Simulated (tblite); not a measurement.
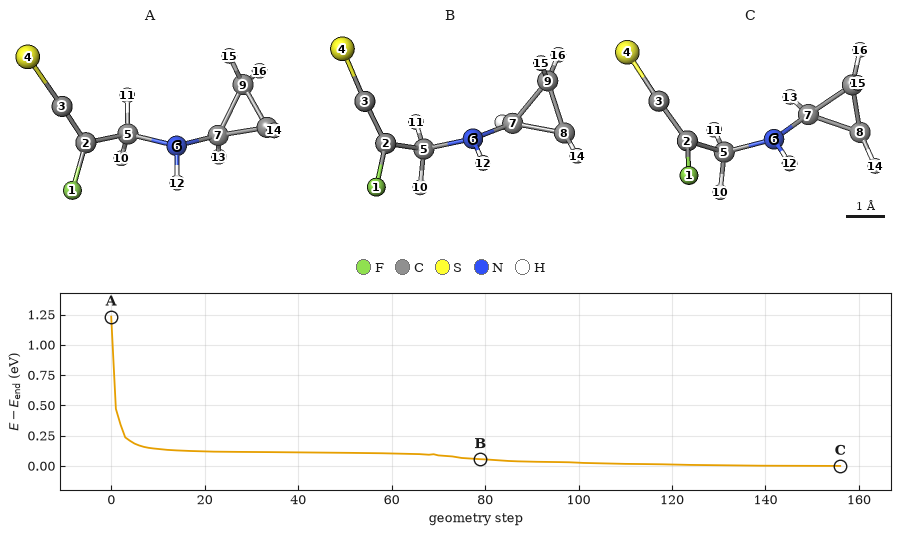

Frames of a relaxation of C6H7FNS (multiplicity 2), marked on the history of the run. A ball-and-stick model, seen at a tilt.

Level of theory: GFN2-xTB geometry optimisation, gas phase in tblite 0.8.0. 

### Describe the path.

The largest move after the best rigid fit is that of H13, 1.77 Å. Largest moves by element: H 1.77 Å, S 1.37 Å, F 1.11 Å, C 0.79 Å, N 0.23 Å. Near-neighbour distances that change, for instance: C3–S4 1.795 → 1.563 Å, N6–C7 1.469 → 1.414 Å, C7–C9 1.505 → 1.539 Å, C5–N6 1.463 → 1.430 Å. Among the angles between lasting bonds that change: C5–N6–C7 112.0° → 122.4°, C2–C3–S4 178.2° → 171.1°, C8–C7–H13 114.7° → 120.9°. Among other motions, torsion angles change about C5–N6 by about 25°. The energy falls by 1.233 eV in 156 geometry steps. The run took 0.99 s on 1 thread of Arm Neoverse V2, with other jobs on the host. From step 0 to 79: H13 moves most (1.04 Å), energy −1.177 eV. From step 79 to 156: S4 moves most (0.95 Å), energy −0.056 eV.
